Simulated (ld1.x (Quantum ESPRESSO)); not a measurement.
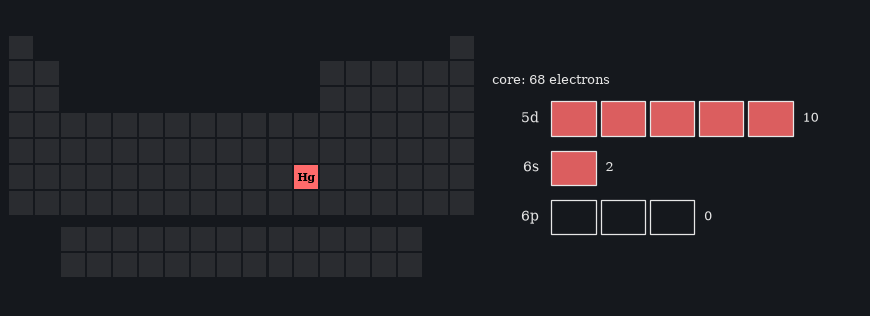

Fig. 1: Left, the place of mercury in the periodic table; right, the valence shells of the reference configuration: a box for each of the 2l + 1 orbitals, shaded by the share of the shell that is filled, with the electron count at the right.

Pseudopotential generation, with input and output: Hg

- system: mercury (Hg, Z = 80), core [Xe] 4f14, reference valence 5d10 6s2 6p0, valence charge 12.
- method: RRKJ potential, BP86, scalar-relativistic, made with ld1.x (Quantum ESPRESSO) 7.5

### Input
```
 &input
   title='Hg', zed=80., rel=1, dft='BP', iswitch=3,
   config='[Xe] 4f14 5d10 5f-2 6s2 6p0',
   nld=4, rlderiv=2.55, eminld=-3.0, emaxld=5.0, deld=0.02
 /
 &inputp
   pseudotype=2, tm=.false., rho0=0.005, lloc=2,
   nlcc=.false.,
   file_pseudopw='Hg.UPF', file_wfcaegen='ae.wfc', file_wfcncgen='nc.wfc', file_beta='beta', file_chi='chi'
 /
4
6S  1  0   2.00   0.00  1.60  1.60  0.0
6P  2  1   0.00   0.00  2.35  2.35  0.0
5F  4  3  -2.00   0.25  2.10  2.10  0.0
5D  3  2  10.00   0.00  1.85  1.85  0.0
 &test
   configts(1)='5d10 6s2 6p0'
 /
```

Run as:
```bash
ld1.x < Hg.in > Hg.out
```

### Output
```
     Program LD1 v.7.5
     --------------------------- All-electron run ----------------------------

     Hg
     scalar relativistic calculation

     atomic number is 80.00
     dft =BP   lsd =0 sic =0 latt =0  beta=0.20 tr2=1.0E-14
     Exchange-correlation= BP
                           (   1   1   1   1   0   0   0)
     mesh =1279 r(mesh) =  98.78773 a.u. xmin = -7.00 dx = 0.01250
     1 Ry =  13.60569312 eV, c = 137.03599908

     n l     nl                  e(Ry)          e(Ha)          e(eV)
     1 0     1S 1( 2.00)     -6114.9492     -3057.4746    -83198.1219
     2 0     2S 1( 2.00)     -1083.7356      -541.8678    -14744.9746
     2 1     2P 1( 6.00)      -934.3752      -467.1876    -12712.8218
     3 0     3S 1( 2.00)      -257.1877      -128.5939     -3499.2172
     3 1     3P 1( 6.00)      -214.0427      -107.0213     -2912.1992
     4 0     4S 1( 2.00)       -56.5547       -28.2774      -769.4661
     4 1     4P 1( 6.00)       -42.4127       -21.2064      -577.0548
     3 2     3D 1(10.00)      -168.6865       -84.3432     -2295.0961
     5 0     5S 1( 2.00)        -8.7009        -4.3505      -118.3818
     5 1     5P 1( 6.00)        -4.8998        -2.4499       -66.6651
     4 2     4D 1(10.00)       -25.6452       -12.8226      -348.9207
     4 3     4F 1(14.00)        -7.0617        -3.5309       -96.0798
     5 2     5D 1(10.00)        -0.7336        -0.3668        -9.9809
     6 0     6S 1( 2.00)        -0.5141        -0.2571        -6.9950
     6 1     6P 1( 0.00)        -0.0804        -0.0402        -1.0940

     final scf error:  8.1E-15 reached in  32 iterations

     Etot =  -39249.924566 Ry,  -19624.962283 Ha, -534022.428747 eV

     Ekin =   44074.422216 Ry,   22037.211108 Ha,  599663.063240 eV
     Encl =  -97790.706252 Ry,  -48895.353126 Ha,-1330510.339540 eV
     Eh   =   15211.471178 Ry,    7605.735589 Ha,  206962.608799 eV
     Exc  =    -745.111708 Ry,    -372.555854 Ha,  -10137.761246 eV

     normalization and overlap integrals

     s(1S/1S) =  1.000000  <r> =   0.0166  <r2> =    0.0004  r(max) =   0.0102
     s(2S/2S) =  1.000000  <r> =   0.0699  <r2> =    0.0058  r(max) =   0.0589
     s(2P/2P) =  1.000000  <r> =   0.0633  <r2> =    0.0049  r(max) =   0.0488
     s(3S/3S) =  1.000000  <r> =   0.1806  <r2> =    0.0373  r(max) =   0.1662
     s(3P/3P) =  1.000000  <r> =   0.1821  <r2> =    0.0385  r(max) =   0.1662
     s(4S/4S) =  1.000000  <r> =   0.3992  <r2> =    0.1798  r(max) =   0.3746
     s(4P/4P) =  1.000000  <r> =   0.4254  <r2> =    0.2057  r(max) =   0.3938
     s(3D/3D) =  1.000000  <r> =   0.1650  <r2> =    0.0319  r(max) =   0.1361
     s(5S/5S) =  1.000000  <r> =   0.9010  <r2> =    0.9107  r(max) =   0.8232
     s(5P/5P) =  1.000000  <r> =   1.0392  <r2> =    1.2215  r(max) =   0.9328
     s(4D/4D) =  1.000000  <r> =   0.4489  <r2> =    0.2327  r(max) =   0.4037
     s(4F/4F) =  1.000000  <r> =   0.4825  <r2> =    0.2810  r(max) =   0.3653
     s(5D/5D) =  1.000000  <r> =   1.5007  <r2> =    2.6933  r(max) =   1.1682
     s(6S/6S) =  1.000000  <r> =   2.6833  <r2> =    8.2726  r(max) =   2.2100
     s(6P/6P) =  1.000000  <r> =   4.4826  <r2> =   24.5002  r(max) =   3.2559

     ------------------------ End of All-electron run ------------------------

     --------------------- Generating NC pseudopotential ---------------------

      Generating local pot.: lloc=2, matching radius rcloc =   1.8500
     Message from routine compute phi:
     negative determinant

      ld=   1.186601 f2ae  1.497142 faenor  0.097395
           0        1280        1279   98.787725907021951

 %%%%%%%%%%%%%%%%%%%%%%%%%%%%%%%%%%%%%%%%%%%%%%%%%%%%%%%%%%%%%%%%%%%%%%%%%%%%%%
     Error in routine compute_chi (1):
     n is too large
 %%%%%%%%%%%%%%%%%%%%%%%%%%%%%%%%%%%%%%%%%%%%%%%%%%%%%%%%%%%%%%%%%%%%%%%%%%%%%%

     stopping ...
```

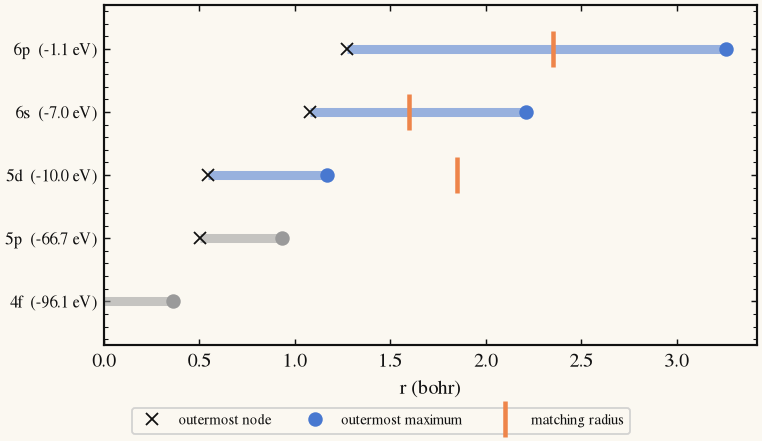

Fig. 2: Outer shells of the all-electron reference atom: each bar runs from the outermost node (or the nucleus) to the outermost maximum of u(r); the tick is the radius chosen for the pseudo-wave. Shells without a tick have no pseudo-wave of their own. Levels, nodes and maxima are from ld1.x, scalar-relativistic.

- Radii against the shells: 5d: 1.85 bohr, outside the maximum; 6s: 1.60 bohr, between node and maximum; 6p: 2.35 bohr, between node and maximum.

### What the run reported

```tsv
quantity	value
outcome	ended with an error
hardware	1 CPU thread, shared host
```

### What went wrong

The generator stopped with the message “compute_chi: n is too large”. In words: the routine that builds χ = (ε − T − V_loc)φ ran off the radial mesh.

Timing: the calculation behind this lasted 0.17 s of wall time on one thread (processor not recorded).
